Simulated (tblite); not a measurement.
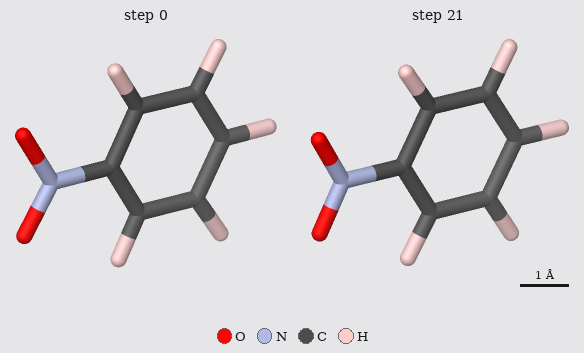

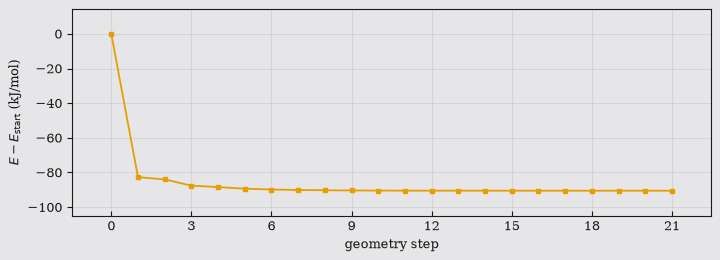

First and last geometry of a relaxation of C6H5NO2, with the history of the run. A stick model, seen at a tilt.

Theory: GFN2-xTB geometry optimisation, gas phase (tblite). 

### What do the curves and the structures tell?

It converged. The largest move after the best rigid fit is that of an O atom, 0.14 Å. By element the largest moves are O 0.14 Å, H 0.07 Å, N 0.04 Å, C 0.02 Å. Among the contacts that change: N–O 1.396 → 1.213 Å, N–O 1.275 → 1.212 Å, C–H 1.107 → 1.079 Å, C–N 1.420 → 1.442 Å. Among the angles between lasting bonds that change: O–N–O 119.4° → 124.7°, O–N–C 122.5° → 117.7°, C–C–H 123.3° → 119.3°. After 21 geometry steps the energy has fallen by 90.5 kJ/mol.
